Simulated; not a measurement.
**Cs$_{2}$NaNbI$_{6}$: single-point calculation (part 1 of 2)**

The run: single-point calculation of Cs$_{2}$NaNbI$_{6}$ (10 atoms in the cell). Method and program: DFT, r2SCAN, plane waves, PAW, Ueff = 3.2 eV on Nb d, no spin polarisation.

The structure is a generated one, with these elements put on the sites of a known structure type; it need not be a known phase. Figures and captions count atoms from 1; the log counts them from 0 in places.

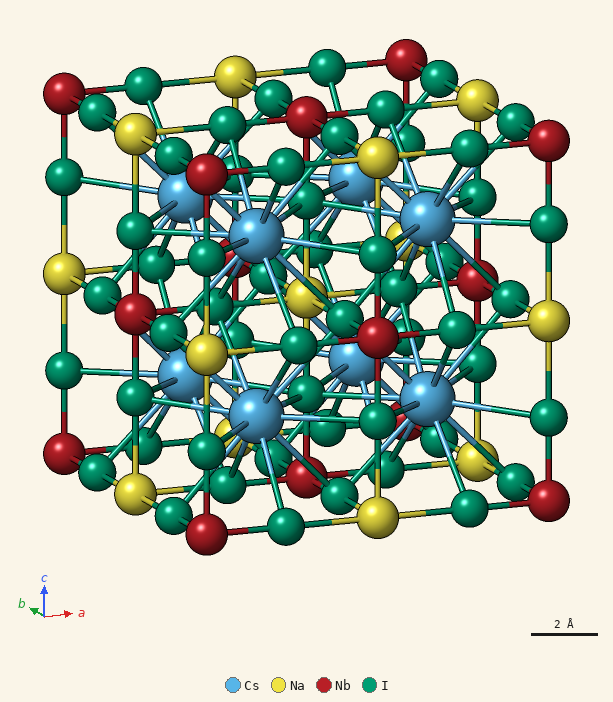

Fig. 1: The input geometry (ball-and-stick view of the cell 4 times as large as that of the calculation, set on its symmetry axes, seen slightly off an axis).

Input
```yaml
crystal:
  lattice:
    - [0.0, 5.64887236, 5.64887236]
    - [5.64887236, 0.0, 5.64887236]
    - [5.64887236, 5.64887236, 0.0]
  atoms:
    - { symbol: Cs, position: [0.25, 0.25, 0.25] }
    - { symbol: Cs, position: [0.75, 0.75, 0.75] }
    - { symbol: Na, position: [0.5, 0.5, 0.5] }
    - { symbol: Nb, position: [0.0, 0.0, 0.0] }
    - { symbol: I, position: [0.23135, 0.76865, 0.76865] }
    - { symbol: I, position: [0.76865, 0.23135, 0.76865] }
    - { symbol: I, position: [0.76865, 0.23135, 0.23135] }
    - { symbol: I, position: [0.23135, 0.76865, 0.23135] }
    - { symbol: I, position: [0.76865, 0.76865, 0.23135] }
    - { symbol: I, position: [0.23135, 0.23135, 0.76865] }
  symmetry: { tolerance: 0.0003 }
kpoints:
  mp_grid: { grid: [3, 3, 3], shift: [0, 0, 0] }
magnetization:
  spin_polarized: false
scf:
  occupations: { method: gaussian, width: 0.05 }
  lower_state_search: standard
hamiltonian:
  pseudopotentials: { kind: paw }
  xc: r2scan
  hubbard:
    projectors: all-electron-ortho-atomic
    sites: [{ species: Nb, l: d, u_eff: 3.2 }]
basis:
  ecutwfc: 500
output:
  forces: true
  stress: true
  eigenvalues: true
  write_density: true
  write_potential: true
  elf: true
  volumetric_format: npy
```

Run on 1 thread of AMD EPYC (Zen 5), 192 GiB of memory available, shared host.

Launch command:
```bash
dft run input.yaml --threads 1 --pin off --max-ram 2560MiB --backend cpu --events-out ev --progress --plain --runs-dir out
```

The program's output
```
Cs: projections on atomic orbitals take those of the free atom [Kr 4d10] 5s2 5p6 6s1, of charge +0.00 (hamiltonian.pseudopotentials.projection_atoms); the dataset's partial waves leave at most 8.5e-6 of an orbital's norm unspanned inside its sphere
Na: projections on atomic orbitals take those of the free atom [He] 2s2 2p6 3s1, of charge +0.00 (hamiltonian.pseudopotentials.projection_atoms); the dataset's partial waves leave at most 1.8e-8 of an orbital's norm unspanned inside its sphere
Nb: projections on atomic orbitals take those of the free atom [Ar 3d10] 4s2 4p6 4d4 5s1, of charge +0.00 (hamiltonian.pseudopotentials.projection_atoms); the dataset's partial waves leave at most 4.9e-6 of an orbital's norm unspanned inside its sphere
I: projections on atomic orbitals take those of the free atom [Kr] 4d10 5s2 5p5, of charge +0.00 (hamiltonian.pseudopotentials.projection_atoms); the dataset's partial waves leave at most 9.4e-6 of an orbital's norm unspanned inside its sphere
Engine: dft, x86_64-unknown-linux-gnu
Pseudopotentials: kind: paw
Pseudopotential: Cs, paw, valence charge 9, recommended cutoff 500 eV (meta_gga), Cs.paw
Pseudopotential: Na, paw, valence charge 9, recommended cutoff 500 eV (meta_gga), Na.paw
Pseudopotential: Nb, paw, valence charge 13, recommended cutoff 500 eV (meta_gga), Nb.paw
Pseudopotential: I, paw, valence charge 17, recommended cutoff 500 eV (meta_gga), I.paw
Functional definition: r2SCAN
  parameter k0 = 0.174
  parameter k1 = 0.065
  parameter a1 = 4.9479
  exchange = r2scan_x(k0 = k0, k1 = k1, a1 = a1)
  correlation = r2scan_c
Crystal: 10 atoms, lattice volume = 360.508 Å³
Basis set: ecut = 500 eV, 9257 PW (Γ), exchange–correlation on 240×240×240 points (64 copies of the dense FFT grid, shifted against one another)
Bands: 86, of which v1, the nominal top of the filled ones, is band 71 counted from 1 (70 counted from 0)
Symmetry: 48 space group operations
Space group: Fm-3m (ITA 225), of the structure as read, at distance tolerance 2.1e-3 Å
k-points: 4 of 27
Non-local potential: Cs, projectors of the file, l = 0: 3, l = 1: 2, l = 2: 2, l = 3: 2
Non-local potential: Na, projectors of the file, l = 0: 3, l = 1: 2, l = 2: 1
Non-local potential: Nb, projectors of the file, l = 0: 3, l = 1: 2, l = 2: 2, l = 3: 1
Non-local potential: I, projectors of the file, l = 0: 2, l = 1: 2, l = 2: 2, l = 3: 2
PAW form: soft (Blöchl's): semilocal exchange-correlation on the pseudo side does not see the compensation charge
PAW frozen core: Cs, regenerated for the run's functional (the file was generated under x = pbe(κ = 0.804, μ = 0.2195149727645171), c = pbe(β = 0.06672455060314922))
PAW frozen core: Na, regenerated for the run's functional (the file was generated under x = pbe(κ = 0.804, μ = 0.2195149727645171), c = pbe(β = 0.06672455060314922))
PAW frozen core: Nb, regenerated for the run's functional (the file was generated under x = pbe(κ = 0.804, μ = 0.2195149727645171), c = pbe(β = 0.06672455060314922))
PAW frozen core: I, regenerated for the run's functional (the file was generated under x = pbe(κ = 0.804, μ = 0.2195149727645171), c = pbe(β = 0.06672455060314922))
PAW one-centre angular grid: Cs, 302 points (default); XC on 160 Gauss nodes
PAW one-centre angular grid: Na, 302 points (default); XC on 339 of its mesh's 2595 points in the sphere
PAW one-centre angular grid: Nb, 590 points (default); XC on 160 Gauss nodes
PAW one-centre angular grid: I, 590 points (default); XC on 160 Gauss nodes
Initial density: superposition of atomic densities (chi_scale 0.1, normalization cell, long waves of neutral atoms under a Hubbard term (reshape's long-wave potential 0.00 eV rms, cloud 3.83 Å wide))
Initial wavefunctions: pseudopotential atomic-orbital guess
Functional: x = r2scan, c = r2scan; τ floored in thin density (d = 2e-4 eV/Å³)
SCF iter   1: F=-62595.251342 eV  HF=-62601.011322 eV  |F-HF|=5.76e0  |Δ(HF+E_count)|=         —  Δρ=3.56e-2  dr2=6.95e0  dr2_τ=6.11e-2  ethr=3.10e-3  ⟨swp⟩=7.8  Hψ=1508  notcnv=0  defer=3
preconditioner: auto → LDOS  [insulator: Δε(μ)=0.108 eV  Ē_g=10.165 eV  σ=0.050 eV  W_gap=0.81  n_scr=64 (ndim 8)  ℏωp=15.4 eV  f_vac=0.016  D(μ)=8.94/eV (n_scr^D=58)  ε∞_Penn≈3.3  β→1.0]
SCF iter   2: F=-62597.592148 eV  HF=-62598.766023 eV  |F-HF|=1.17e0  |Δ(HF+E_count)|=    2.25e0  Δρ=1.97e-2  dr2=1.06e0  dr2_τ=2.30e-2  ethr=3.10e-3  ⟨swp⟩=4.8  Hψ=750  notcnv=0  defer=38
SCF iter   3: F=-62598.150479 eV  HF=-62598.195587 eV  |F-HF|=4.51e-2  |Δ(HF+E_count)|=   5.70e-1  Δρ=6.50e-3  dr2=9.08e-2  dr2_τ=8.52e-3  ethr=7.46e-4  ⟨swp⟩=4.0  Hψ=645  notcnv=0  defer=38
SCF iter   4: F=-62598.182748 eV  HF=-62598.189132 eV  |F-HF|=6.38e-3  |Δ(HF+E_count)|=   6.45e-3  Δρ=4.18e-3  dr2=2.89e-2  dr2_τ=5.32e-3  ethr=6.39e-5  ⟨swp⟩=2.2  Hψ=625  notcnv=0  defer=38
SCF iter   5: F=-62598.192072 eV  HF=-62598.194176 eV  |F-HF|=2.10e-3  |Δ(HF+E_count)|=   5.04e-3  Δρ=3.02e-3  dr2=1.31e-2  dr2_τ=3.17e-3  ethr=2.03e-5  ⟨swp⟩=2.0  Hψ=480  notcnv=0  defer=38
SCF iter   6: F=-62598.196152 eV  HF=-62598.196710 eV  |F-HF|=5.59e-4  |Δ(HF+E_count)|=   2.53e-3  Δρ=1.86e-3  dr2=5.14e-3  dr2_τ=1.38e-3  ethr=9.24e-6  ⟨swp⟩=2.0  Hψ=608  notcnv=0  defer=38
SCF iter   7: F=-62598.197854 eV  HF=-62598.197424 eV  |F-HF|=4.30e-4  |Δ(HF+E_count)|=   7.14e-4  Δρ=9.31e-4  dr2=1.48e-3  dr2_τ=3.74e-4  ethr=3.62e-6  ⟨swp⟩=3.0  Hψ=661  notcnv=0  defer=34
SCF iter   8: F=-62598.198026 eV  HF=-62598.197787 eV  |F-HF|=2.39e-4  |Δ(HF+E_count)|=   3.63e-4  Δρ=5.21e-4  dr2=6.11e-4  dr2_τ=1.35e-4  ethr=1.04e-6  ⟨swp⟩=3.5  Hψ=700  notcnv=0  defer=32
SCF iter   9: F=-62598.198209 eV  HF=-62598.198051 eV  |F-HF|=1.57e-4  |Δ(HF+E_count)|=   2.64e-4  Δρ=3.07e-4  dr2=1.63e-4  dr2_τ=4.47e-5  ethr=4.30e-7  ⟨swp⟩=2.0  Hψ=614  notcnv=0  defer=32
SCF iter  10: F=-62598.198214 eV  HF=-62598.198138 eV  |F-HF|=7.56e-5  |Δ(HF+E_count)|=   8.67e-5  Δρ=1.72e-4  dr2=6.10e-5  dr2_τ=1.19e-5  ethr=1.15e-7  ⟨swp⟩=2.0  Hψ=614  notcnv=0  defer=32
SCF iter  11: F=-62598.198442 eV  HF=-62598.198413 eV  |F-HF|=2.90e-5  |Δ(HF+E_count)|=   2.74e-4  Δρ=8.63e-5  dr2=1.25e-5  dr2_τ=1.67e-6  ethr=4.29e-8  ⟨swp⟩=2.0  Hψ=614  notcnv=0  defer=32
SCF iter  12: F=-62598.198447 eV  HF=-62598.198443 eV  |F-HF|=4.25e-6  |Δ(HF+E_count)|=   3.05e-5  Δρ=3.72e-5  dr2=1.78e-6  dr2_τ=3.62e-7  ethr=8.77e-9  ⟨swp⟩=2.2  Hψ=602  notcnv=0  defer=32
SCF iter  13: F=-62598.198448 eV  HF=-62598.198446 eV  |F-HF|=1.53e-6  |Δ(HF+E_count)|=   3.39e-6  Δρ=2.32e-5  dr2=5.15e-7  dr2_τ=1.60e-7  ethr=1.26e-9  ⟨swp⟩=2.8  Hψ=604  notcnv=0  defer=32
SCF iter  14: F=-62598.198448 eV  HF=-62598.198448 eV  |F-HF|=3.19e-7  |Δ(HF+E_count)|=   1.40e-6  Δρ=1.29e-5  dr2=1.58e-7  dr2_τ=2.83e-8  ethr=3.63e-10  ⟨swp⟩=2.2  Hψ=601  notcnv=0  defer=32
SCF iter  15: F=-62598.198448 eV  HF=-62598.198448 eV  |F-HF|=8.35e-8  |Δ(HF+E_count)|=   2.80e-7  Δρ=7.96e-6  dr2=5.47e-8  dr2_τ=1.21e-8  ethr=7.04e-11  ⟨swp⟩=21.8  Hψ=3032  notcnv=0
SCF 1 converged in 15 iterations: F = -62598.198448 eV  dr2 = 5.47e-8
  greatest PAW one-centre occupation: 1.000 electrons in one spin orbital (limit 2), on the Na atom at site 2 (counted from 0), in its partial waves of l = 0
```

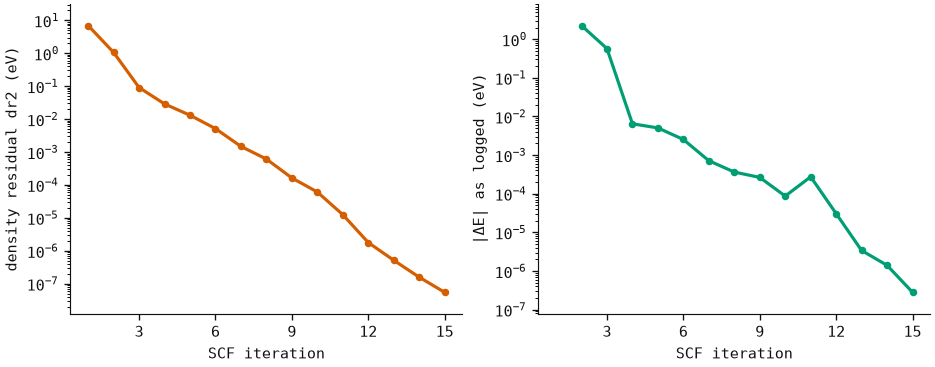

Fig. 2: Convergence of the self-consistent field: density residual dr2 and size of the energy change against the SCF iteration. The residual falls at every step.

```
SCF converged after 15 iterations
Free energy (F): -62598.198448 eV
Harris-Foulkes:  -62598.198448 eV  (|F-HF|=8.35e-8)
Internal energy: -62598.183679 eV  (E = F + TS)
E sigma→0 (E₀):  -62598.191064 eV
Entropy (-TS):   -0.014769 eV (-1.477 meV/atom)
Fermi energy:    7.997247 eV
--- Per-component energies (eV) ---
  E_band       = -2777.994811
  E_kinetic    = 1950.748861
  E_local      = -16488.526978  (includes V_loc(G=0)·N_el)
  E_nonlocal   = -244.559352
  E_hartree    = 8054.649525
  E_xc         = -1264.839430
  E_vxc        = -1415.010134  (∫ρ·V_xc dr)
  E_hubbard    = 3.914017  (on-site DFT+U / exact-exchange correction)
  E_vhub       = 0.795872  (the Hubbard potential's part of the band-sum identity)
  E_paw        = -42580.971526  (= ΣΔE_a)
  E_vpaw       = -2772.249404  (= ΣTr[D̂ρ^β])
  E_aug_tail   = -0.000189  (compensation charges beyond the density's cutoff)
  E_vtau       = 81.504432  (kinetic-family band-sum trace: ∫τ·v_τ [+ j·A + Jᵃ·Aᵃ] dr)
  E_ewald      = -12028.917985
  E_core_change = 0.319378  (= ΣΔE_core)
  E_smearing   = -0.014769  (= −TS)
  E_closure    = 0.000000  (closes the sum)
  Σ components = -62598.198448   (vs F -62598.198448, Δ=0.00e0)
--- Forces (eV/Å), atoms counted from 1 ---
  atom   1  Cs    -0.00000000     0.00000000     0.00000000
  atom   2  Cs     0.00000000    -0.00000000     0.00000000
  atom   3  Na     0.00000000    -0.00000000     0.00000000
  atom   4  Nb     0.00000000    -0.00000000    -0.00000000
  atom   5  I     -2.52185474     0.00000000    -0.00000000
  atom   6  I     -0.00000000    -2.52185474     0.00000000
  atom   7  I      2.52185474    -0.00000000    -0.00000000
  atom   8  I      0.00000000     2.52185474    -0.00000000
  atom   9  I      0.00000000    -0.00000000    -2.52185474
  atom  10  I      0.00000000    -0.00000000     2.52185474
  max |Σ_I F_I| component: 8.88e-16 eV/Å
--- Stress (GPa, compression-positive) ---
        7.346338       0.000000      -0.000000
       -0.000000       7.346338       0.000000
       -0.000000       0.000000       7.346338
  P = ⅓ Tr σ = 7.3463 GPa (73.463 kbar)
--- Band table (eV) ---
  k-point 0: bands = ["-49.7416", "-47.5680", "-38.8799", "-38.8799", "-38.8799", "-38.8766", "-38.8766", "-38.8740", "-38.8361", "-38.8361", "-38.8361", "-38.8341", "-38.8341", "-38.8341", "-38.8333", "-38.8333", "-38.8333", "-38.8312", "-38.8312", "-38.8312", "-38.7800", "-38.7793", "-38.7793", "-38.7793", "-38.7790", "-38.7790", "-38.7783", "-38.7783", "-38.7776", "-38.7776", "-38.7776", "-38.7761", "-25.2375", "-25.2375", "-25.2375", "-17.9893", "-17.9893", "-17.9893", "-15.1254", "-15.1180", "-6.9159", "-5.9941", "-5.9941", "-5.9941", "-5.8811", "-5.8811", "-1.7517", "-1.7517", "-1.7517", "-1.6618", "-1.6618", "-1.6618", "1.4130", "2.8586", "2.8586", "2.8586", "2.9877", "2.9877", "2.9877", "3.2972", "3.2972", "4.7910", "4.7910", "4.7910", "5.6013", "5.6013", "5.6013", "5.9456", "5.9456", "5.9456", "7.8141", "7.8141", "7.8141", "10.4950", "10.5724", "10.5724", "11.0567", "11.3563", "11.4921", "11.4921", "11.6420", "11.6420", "11.6420", "11.9565", "11.9565", "11.9565"]
  k-point 1: bands = ["-49.7416", "-47.5680", "-38.8800", "-38.8799", "-38.8799", "-38.8766", "-38.8766", "-38.8739", "-38.8359", "-38.8359", "-38.8359", "-38.8342", "-38.8340", "-38.8340", "-38.8333", "-38.8333", "-38.8331", "-38.8313", "-38.8313", "-38.8313", "-38.7800", "-38.7794", "-38.7793", "-38.7793", "-38.7790", "-38.7790", "-38.7783", "-38.7783", "-38.7776", "-38.7776", "-38.7775", "-38.7762", "-25.2375", "-25.2375", "-25.2375", "-17.9893", "-17.9893", "-17.9893", "-15.1233", "-15.1196", "-6.8405", "-6.1406", "-5.9720", "-5.9720", "-5.9141", "-5.9141", "-1.7012", "-1.7012", "-1.6526", "-1.6526", "-1.6284", "-1.5976", "1.8150", "2.6591", "2.8550", "2.8723", "2.8723", "3.0232", "3.0232", "3.4918", "3.4918", "4.4198", "4.4198", "4.5994", "4.9657", "5.4911", "5.4911", "5.5543", "5.5543", "5.6915", "7.9365", "8.0567", "8.0567", "10.7842", "10.7842", "11.1768", "11.4830", "11.4830", "11.5780", "12.1327", "12.2469", "12.2469", "12.3946", "12.6356", "12.6356", "12.6631"]
```

Cost: the run behind this (10 atoms in its input) needed 32 s of wall time on one thread of AMD EPYC 9R45 (Zen 5). The machine was shared, and the program was a development build.
